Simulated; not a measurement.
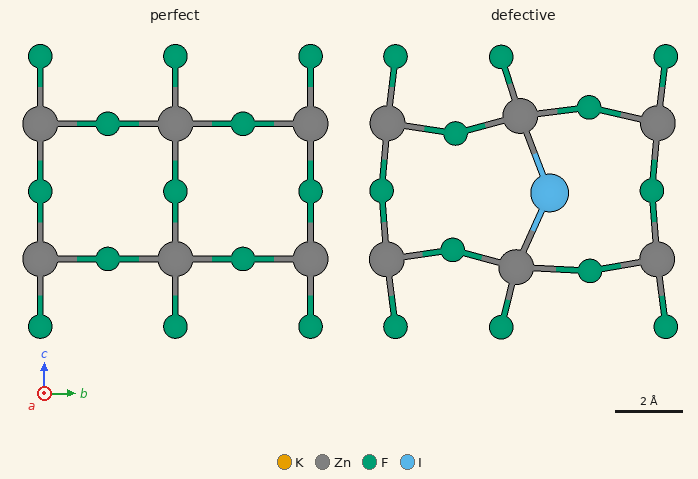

Left: perfect KZnF3. Right: the same region with one point defect, after relaxing the atoms in a supercell of 40 sites. Style: ball-and-stick. Shown: the atoms within 6.0 Å of one point, in a slice 3.4 Å thick across the line of sight, along the a axis.

All numbers below come from DFT, PBEsol, PAW, plane waves. Set-up: plane-wave cutoff 420 eV; k-point mesh 1 × 1 × 1; mesh shifted by (0.25, 0.25, 0.25); collinear spin. Fermi-Dirac smearing of 0.01 eV. A uniform background neutralises the charged cell. The axes drawn are those of the host's conventional cell.

What kind of defect was made?

A fluorine atom is replaced by iodine.

The charge state of the cell is +1.

What does the relaxation do around it?

In the host the F atom has 2 Zn at 2.03 Å; the I atom ends with 2 Zn at 2.44 to 2.47 Å, 2 F at 2.63 to 2.83 Å. Of the host's atoms, a fluorine atom moves furthest from its site, by 0.70 Å. The I atom itself moves 0.76 Å from where it was put. The cell's net moment is 1.00 μB.

Limits of the set-up: the periodic images lie only 8.1 Å apart, so the values are limited by the cell's size; the cell is charged, on a uniform background, and energies carry no finite-size correction.

Cost: the PBEsol relaxation behind this (40 atoms in its input) needed 81 s on one NVIDIA H100 GPU, with 2 threads of AMD EPYC 7R13. Launch command: `dft run in.yaml --threads 2 --pin off --max-ram 20900MiB --runs-dir r --events-out ev --progress --plain --backend cuda --devices 0, --max-vram 18GiB`. The machine was shared, so the time is rough. The program was a development build.
